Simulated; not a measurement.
# The crystal structure of TlAgI₂

TlAgI₂, trigonal, space group R3̄m (No. 166); a = 4.422 Å and c = 23.176 Å. Cell and atoms were relaxed with PBEsol.

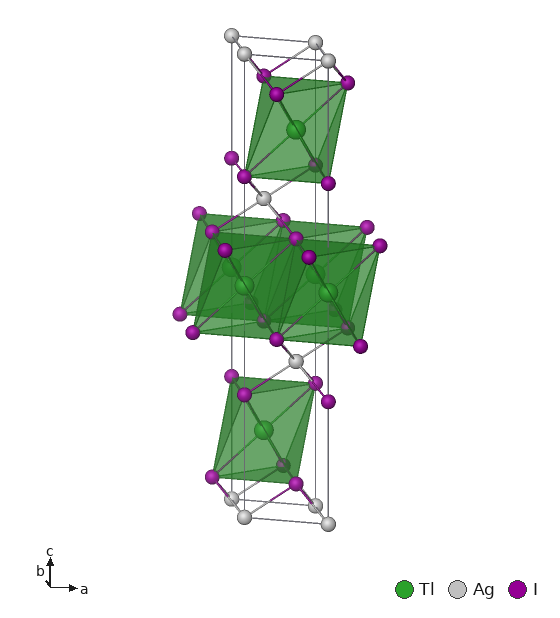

The Tl atoms sit inside the shaded polyhedra. The frame is the conventional cell. Atoms beyond the cell are drawn where they complete the neighbours of those inside.

Around each Tl lie six I, at the corners of a distorted octahedron, 3.41 Å away. Each Ag has six I neighbours, 3.01 Å away, at the corners of an octahedron. The TlI₆ octahedra share edges with one another. The AgI₆ octahedra share edges with one another. Each I is bound to three Ag and three Tl. Taken together, the bonds run through the whole crystal in three dimensions.

With 3 formula units in a cell of 392.5 Å³ the density is 7.18 g/cm³. The structure was constructed for the calculation and doesn't come from an experiment.

Measured cost: 46 s on 4 threads of Arm Neoverse V1, shared host (cell relaxation, PBEsol, TlAgI2, 4 atoms, k-mesh 9×9×9, cutoff 420 eV).
